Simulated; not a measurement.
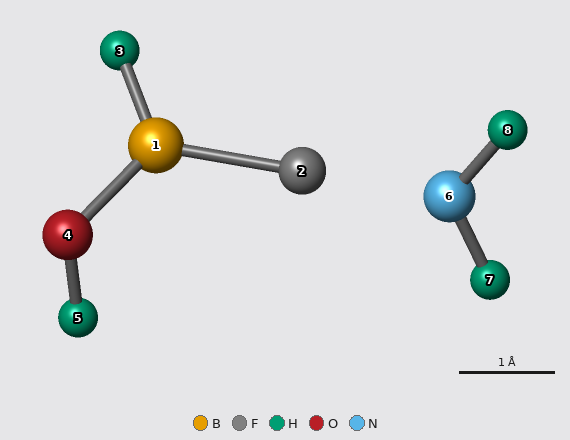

**Figure 1.** The input geometry (ball-and-stick view, seen on its broad side; atoms are numbered from 1 in the order of the input). Bond lengths as drawn: B–F 1.57 Å, B–H 1.19 Å, B–O 1.41 Å, H–N 1.06 Å and H–O 1.01 Å.

## Geometry relaxation, with input and output: BNH₄OF (part 1 of 2)

The run: geometry relaxation of BNH₄OF, multiplicity 2. Method and program: UKS PBE-D4/def2-SVP.

The input holds or restrains some coordinates. It belongs to a series of runs on one base structure; here: pulled along the bonds that form and break, towards end A. Figures and captions count atoms from 1; the log counts them from 0 in places.

The program's output
```
The last accepted step is kept in [file] (removed where the run ends without a failure and the disk answers)
Engine: dft, x86_64-unknown-linux-gnu
Functional definition: PBE
  parameter kappa = 0.804
  parameter beta = 0.06672455060314922
  exchange = pbe_x(kappa = kappa, mu = beta*pi^2/3)
  correlation = pbe_c(beta = beta)
849 factors; their error is unknown
mean field evaluation 1: about -6968.9908 eV, gradient 4.8e1 eV
mean field evaluation 2: about -6883.8455 eV, gradient 1.1e2 eV
mean field evaluation 4: about -6976.9194 eV, gradient 1.5e1 eV
mean field evaluation 8: about -6978.1237 eV, gradient 1.5e-1 eV
mean field evaluation 16: about -6978.0903 eV, gradient 1.0e-3 eV
mean field evaluation 32: about -6978.0721 eV, gradient 1.0e0 eV
mean field -6978.09027330 eV, -256.4400876243 hartree, gradient 7.6e-5 eV, S^2 0.752330; 6 other end points of the search recorded, 0 dependent functions left out
the calculation of the forces begins
reference -6978.09030743 eV, -256.4400888786 hartree; 17, 16 occupied and 59, 60 virtual orbitals, 849 factors
relax step   1: F+E_penalty+E_count = -6978.16811870 eV  Δ(F+E_penalty+E_count) = +0.000e0 eV  max|allowed force component| = 8.861e0 eV/Å  E_restraint = 13.08750000 eV  max|allowed force component, restraints' pulls added| = 4.336e1 eV/Å  Δτ_max = 0.0000 Å  (122 SCF iters, accepted)
  distance F 1 - N 5 = 1.5800 Å
  distance B 0 - F 1 = 1.5700 Å
these checks for a lower state are left out or cut short: starts, cluster_reference, orbital_swaps, neighbouring_geometries, increment
849 factors; their error is unknown
mean field evaluation 64: about -6980.2041 eV, gradient 1.5e-6 eV
mean field -6980.20406193 eV, -256.5177679238 hartree, gradient 6.9e-7 eV, S^2 0.751657; 0 other end points of the search recorded, 0 dependent functions left out
[... from here on the field's lines of each further geometry are left out, up to the last ...]
relax step   2: F+E_penalty+E_count = -6980.28068708 eV  Δ(F+E_penalty+E_count) = -2.113e0 eV  max|allowed force component| = 4.145e0 eV/Å  E_restraint = 4.72120797 eV  max|allowed force component, restraints' pulls added| = 2.339e1 eV/Å  Δτ_max = 0.1932 Å  (103 SCF iters, accepted)
relax step   3: F+E_penalty+E_count = -6980.77179688 eV  Δ(F+E_penalty+E_count) = -4.911e-1 eV  max|allowed force component| = 3.469e0 eV/Å  E_restraint = 0.54370986 eV  max|allowed force component, restraints' pulls added| = 5.593e0 eV/Å  Δτ_max = 0.1954 Å  (69 SCF iters, accepted)
relax step   4: F+E_penalty+E_count = -6981.47566407 eV  Δ(F+E_penalty+E_count) = -7.039e-1 eV  max|allowed force component| = 2.679e0 eV/Å  E_restraint = 0.00713312 eV  max|allowed force component, restraints' pulls added| = 2.679e0 eV/Å  Δτ_max = 0.1943 Å  (44 SCF iters, accepted)
relax step   5: F+E_penalty+E_count = -6982.05358763 eV  Δ(F+E_penalty+E_count) = -5.779e-1 eV  max|allowed force component| = 2.773e0 eV/Å  E_restraint = 0.01962085 eV  max|allowed force component, restraints' pulls added| = 2.773e0 eV/Å  Δτ_max = 0.1947 Å  (37 SCF iters, accepted)
relax step   6: F+E_penalty+E_count = -6982.42303041 eV  Δ(F+E_penalty+E_count) = -3.694e-1 eV  max|allowed force component| = 1.722e0 eV/Å  E_restraint = 0.01918703 eV  max|allowed force component, restraints' pulls added| = 1.722e0 eV/Å  Δτ_max = 0.2000 Å  (38 SCF iters, accepted)
relax step   7: F+E_penalty+E_count = -6982.61167936 eV  Δ(F+E_penalty+E_count) = -1.886e-1 eV  max|allowed force component| = 2.647e0 eV/Å  E_restraint = 0.01156116 eV  max|allowed force component, restraints' pulls added| = 2.647e0 eV/Å  Δτ_max = 0.1921 Å  (37 SCF iters, accepted)
relax step   8: F+E_penalty+E_count = -6982.76023221 eV  Δ(F+E_penalty+E_count) = -1.486e-1 eV  max|allowed force component| = 1.342e0 eV/Å  E_restraint = 0.00858134 eV  max|allowed force component, restraints' pulls added| = 1.342e0 eV/Å  Δτ_max = 0.1999 Å  (38 SCF iters, accepted)
relax step   9: F+E_penalty+E_count = -6982.79598864 eV  Δ(F+E_penalty+E_count) = -3.576e-2 eV  max|allowed force component| = 4.857e-1 eV/Å  E_restraint = 0.00753900 eV  max|allowed force component, restraints' pulls added| = 4.411e-1 eV/Å  Δτ_max = 0.1350 Å  (30 SCF iters, accepted)
relax step  10: F+E_penalty+E_count = -6982.80759723 eV  Δ(F+E_penalty+E_count) = -1.161e-2 eV  max|allowed force component| = 3.919e-1 eV/Å  E_restraint = 0.01061223 eV  max|allowed force component, restraints' pulls added| = 3.919e-1 eV/Å  Δτ_max = 0.1231 Å  (32 SCF iters, accepted)
relax step  11: F+E_penalty+E_count = -6982.81872894 eV  Δ(F+E_penalty+E_count) = -1.113e-2 eV  max|allowed force component| = 3.547e-1 eV/Å  E_restraint = 0.01425666 eV  max|allowed force component, restraints' pulls added| = 5.523e-1 eV/Å  Δτ_max = 0.1330 Å  (32 SCF iters, accepted)
relax step  12: F+E_penalty+E_count = -6982.82779781 eV  Δ(F+E_penalty+E_count) = -9.069e-3 eV  max|allowed force component| = 4.513e-1 eV/Å  E_restraint = 0.01114405 eV  max|allowed force component, restraints' pulls added| = 5.931e-1 eV/Å  Δτ_max = 0.1273 Å  (32 SCF iters, accepted)
relax step  13: F+E_penalty+E_count = -6982.84303393 eV  Δ(F+E_penalty+E_count) = -1.524e-2 eV  max|allowed force component| = 3.609e-1 eV/Å  E_restraint = 0.00729891 eV  max|allowed force component, restraints' pulls added| = 4.458e-1 eV/Å  Δτ_max = 0.1168 Å  (31 SCF iters, accepted)
relax step  14: F+E_penalty+E_count = -6982.88432855 eV  Δ(F+E_penalty+E_count) = -4.129e-2 eV  max|allowed force component| = 2.627e-1 eV/Å  E_restraint = 0.01618279 eV  max|allowed force component, restraints' pulls added| = 4.992e-1 eV/Å  Δτ_max = 0.1920 Å  (32 SCF iters, accepted)
relax step  15: F+E_penalty+E_count = -6982.93635109 eV  Δ(F+E_penalty+E_count) = -5.202e-2 eV  max|allowed force component| = 5.172e-1 eV/Å  E_restraint = 0.01560717 eV  max|allowed force component, restraints' pulls added| = 7.483e-1 eV/Å  Δτ_max = 0.1975 Å  (36 SCF iters, accepted)
relax step  16: F+E_penalty+E_count = -6982.99419919 eV  Δ(F+E_penalty+E_count) = -5.785e-2 eV  max|allowed force component| = 7.526e-1 eV/Å  E_restraint = 0.01493197 eV  max|allowed force component, restraints' pulls added| = 7.181e-1 eV/Å  Δτ_max = 0.1951 Å  (32 SCF iters, accepted)
relax step  17: F+E_penalty+E_count = -6983.09783981 eV  Δ(F+E_penalty+E_count) = -1.036e-1 eV  max|allowed force component| = 4.134e-1 eV/Å  E_restraint = 0.01203500 eV  max|allowed force component, restraints' pulls added| = 5.360e-1 eV/Å  Δτ_max = 0.1959 Å  (31 SCF iters, accepted)
relax step  18: F+E_penalty+E_count = -6983.18473115 eV  Δ(F+E_penalty+E_count) = -8.689e-2 eV  max|allowed force component| = 5.015e-1 eV/Å  E_restraint = 0.01497046 eV  max|allowed force component, restraints' pulls added| = 5.223e-1 eV/Å  Δτ_max = 0.1907 Å  (31 SCF iters, accepted)
relax step  19: F+E_penalty+E_count = -6983.24277703 eV  Δ(F+E_penalty+E_count) = -5.805e-2 eV  max|allowed force component| = 6.694e-1 eV/Å  E_restraint = 0.02295856 eV  max|allowed force component, restraints' pulls added| = 5.716e-1 eV/Å  Δτ_max = 0.1951 Å  (32 SCF iters, accepted)
relax step  20: F+E_penalty+E_count = -6983.26909274 eV  Δ(F+E_penalty+E_count) = -2.632e-2 eV  max|allowed force component| = 4.629e-1 eV/Å  E_restraint = 0.02076481 eV  max|allowed force component, restraints' pulls added| = 6.514e-1 eV/Å  Δτ_max = 0.1147 Å  (32 SCF iters, accepted)
relax step  21: F+E_penalty+E_count = -6983.26460335 eV  Δ(F+E_penalty+E_count) = +4.489e-3 eV  max|allowed force component| = 7.216e-1 eV/Å  E_restraint = 0.00943574 eV  max|allowed force component, restraints' pulls added| = 3.442e-1 eV/Å  Δτ_max = 0.1252 Å  (31 SCF iters, accepted)
the calculation of the forces begins
reference -6983.18036968 eV, -256.6271452160 hartree; 17, 16 occupied and 59, 60 virtual orbitals, 849 factors
relax step  22: F+E_penalty+E_count = -6983.27368156 eV  Δ(F+E_penalty+E_count) = -9.078e-3 eV  max|allowed force component| = 6.902e-1 eV/Å  E_restraint = 0.01089246 eV  max|allowed force component, restraints' pulls added| = 4.312e-2 eV/Å  Δτ_max = 0.0237 Å  (33 SCF iters, accepted)
  distance F 1 - N 5 = 2.4911 Å
  distance B 0 - F 1 = 1.3446 Å
```

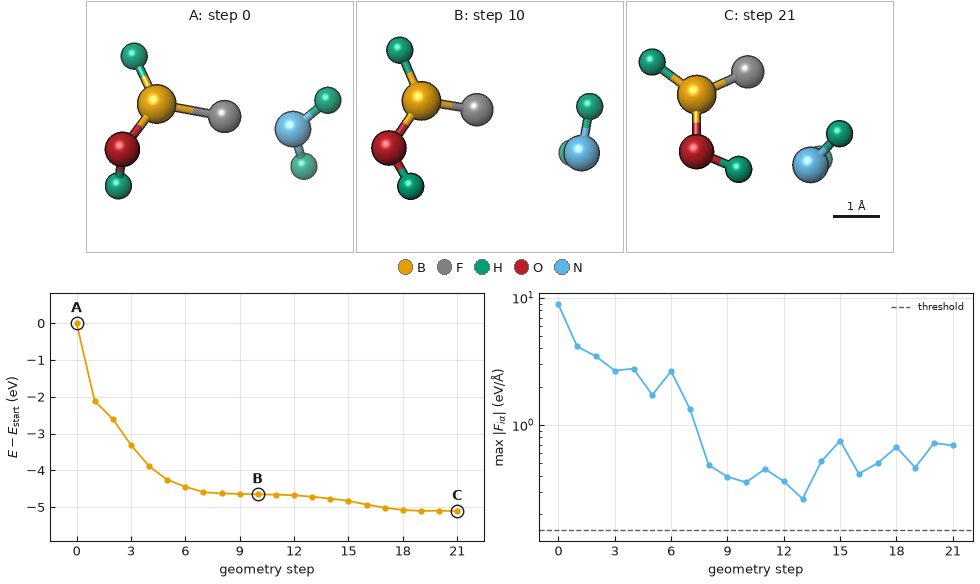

**Figure 2.** Frames of the restrained relaxation (ball-and-stick view, seen at a tilt) above the curves, on which the letters mark them (the first geometry is step 0 here and step 1 in the log).

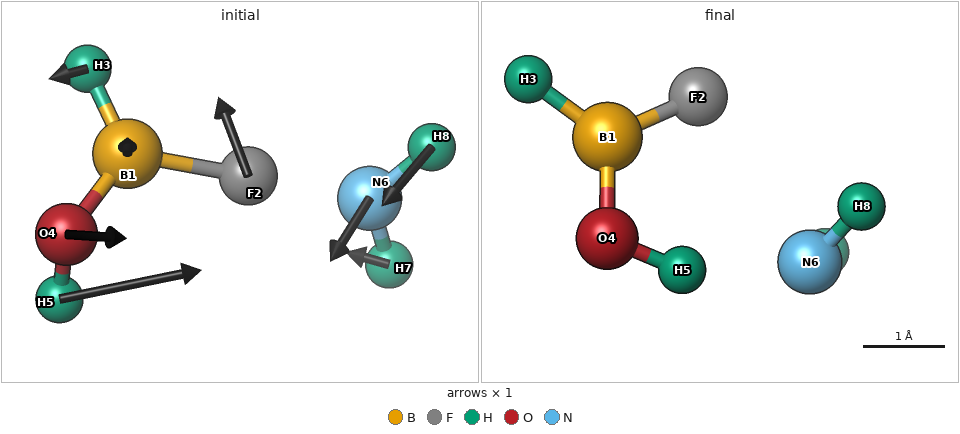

**Figure 3.** Before (left) and after (right) the restrained relaxation, at one scale (ball-and-stick view, seen at a tilt). The black arrows give the displacements, at true length. The largest move after the best rigid fit is that of H5, 1.81 Å. By element the largest moves are H 1.81 Å, F 1.11 Å, N 1.00 Å, O 0.84 Å, B 0.29 Å. Distances before and after: B1–F2 1.570 → 1.345 Å, B1–O4 1.410 → 1.338 Å, B1–H3 1.190 → 1.217 Å, N6–H7 1.060 → 1.040 Å. Among the angles that change: H7–N6–H8 120.0° → 103.2°, H3–B1–O4 120.0° → 122.5°. After 21 geometry steps the energy has fallen by 5.106 eV. The largest force component goes from 8.9 to 0.69 eV/Å. (Atoms are counted from 1 in the order of the input.)

```
849 factors; their error is unknown
mean field -6983.18033755 eV, -256.6271440352 hartree, gradient 1.9e-5 eV, S^2 0.752667; 1 other end points of the search recorded, 0 dependent functions left out
the calculation of the forces begins
reference -6983.18036968 eV, -256.6271452160 hartree; 17, 16 occupied and 59, 60 virtual orbitals, 849 factors
Total energy: -6983.27371370 eV, -256.6305755454 hartree
Atom 0 at     0.242555    -0.145381     0.004508 Å, force    -0.421376     0.047202    -0.649114 eV/Å
Atom 1 at     1.005449    -0.213371     1.109613 Å, force     0.690234    -0.066988     0.415262 eV/Å
Atom 2 at     0.796137    -0.192970    -1.077803 Å, force    -0.010956     0.000118     0.008720 eV/Å
Atom 3 at    -1.084689    -0.026817     0.127912 Å, force    -0.000947    -0.011548    -0.002453 eV/Å
Atom 4 at    -1.303123    -0.012001     1.123176 Å, force    -0.000097     0.006832     0.007320 eV/Å
Atom 5 at    -0.869845    -0.052759     2.741425 Å, force    -0.241141     0.014571     0.228432 eV/Å
Atom 6 at    -0.437435    -0.911952     3.136717 Å, force    -0.008431     0.006649    -0.010118 eV/Å
Atom 7 at    -0.270449     0.708550     3.117953 Å, force    -0.007285     0.003164     0.001950 eV/Å
Dipole moment:     0.132159    -0.015488     0.578654 e Å
```

Trajectory as extended XYZ (Å, eV, eV/Å), 22 frames, from step=1 to step=22
```
8
Properties=species:S:1:pos:R:3:forces:R:3 step=1 energy=-6978.16812
B     0.0000    0.0000    0.0000   -2.2892  -0.0293   0.7662
F     0.0000    0.0000    1.5700   -0.0366  -0.2731  -8.8609
H     1.0305    0.0000   -0.5950    0.6607   0.3754   0.0524
O    -1.2211    0.0000   -0.7050    1.3115  -1.6303   1.3556
H    -1.7308   -0.8467   -0.4965    0.3550   1.4694  -0.0329
N     0.0000    0.0000    3.1500   -0.0316   0.1054   8.4263
H    -0.4960   -0.7725    3.6800    0.5860   1.0163  -0.8579
H     0.4960    0.7725    3.6800   -0.5557  -1.0338  -0.8487
8
Properties=species:S:1:pos:R:3:forces:R:3 step=2 energy=-6980.28069
B    -0.0116   -0.0025   -0.0304   -1.1534   0.0652   1.3235
F    -0.0013   -0.0048    1.3769    0.0084  -0.2023  -4.1446
H     1.0393    0.0075   -0.5975    0.4448   0.2706  -0.1314
O    -1.2161   -0.0133   -0.7062    0.6758  -1.1473   0.4080
H    -1.7317   -0.8349   -0.4914    0.0645   0.9852   0.0784
N    -0.0009    0.0011    3.3027   -0.2264   0.1162   2.6827
H    -0.5013   -0.7786    3.7147    0.0373  -0.1038  -0.1049
H     0.5022    0.7787    3.7147    0.1488   0.0161  -0.1117
8
Properties=species:S:1:pos:R:3:forces:R:3 step=3 energy=-6980.77180
B    -0.0198    0.0012   -0.0673    0.0958  -0.0117  -3.4685
F    -0.0018   -0.0124    1.1816    0.1832  -0.2691   3.3731
H     1.0493    0.0142   -0.6098    0.3432   0.3040  -0.5979
O    -1.2072   -0.0352   -0.7240   -0.3319  -0.5552  -1.0070
H    -1.7402   -0.8174   -0.4823   -0.2052   0.4662   0.2290
N    -0.0169    0.0113    3.4848   -1.0280   0.6529  -1.5937
H    -0.5084   -0.8088    3.7508    0.1214  -0.8426   1.5420
H     0.5237    0.8004    3.7497    0.8214   0.2555   1.5230
8
Properties=species:S:1:pos:R:3:forces:R:3 step=4 energy=-6981.47566
B    -0.0093   -0.0148   -0.1776   -0.0732   0.1016  -0.9330
F     0.0094   -0.0297    1.1226    0.1112  -0.3199   1.3909
H     1.0721    0.0463   -0.7050    0.0919   0.2685  -0.5168
O    -1.2018   -0.0757   -0.8279    0.0227  -0.7951  -0.6288
H    -1.7782   -0.7862   -0.4698   -0.0532   0.6791   0.1488
N    -0.1572    0.1020    3.5839   -1.1787   0.7265  -0.2168
H    -0.4778   -0.9031    3.8806    2.0447   2.0181   0.3780
H     0.6214    0.8145    3.8767   -0.9655  -2.6789   0.3775
```

The PBE-D4/def2-SVP relaxation behind this (8 atoms in its input) took 36 s (wall time) on 2 threads of Intel Xeon Platinum 8488C (Sapphire Rapids), with a peak memory of 0.21 GiB. The command was `dft run input.yaml --threads 2 --pin off --max-ram 3072MiB --backend cpu --events-out ev --progress --plain --runs-dir out`. The host was shared, and the program was a development build.
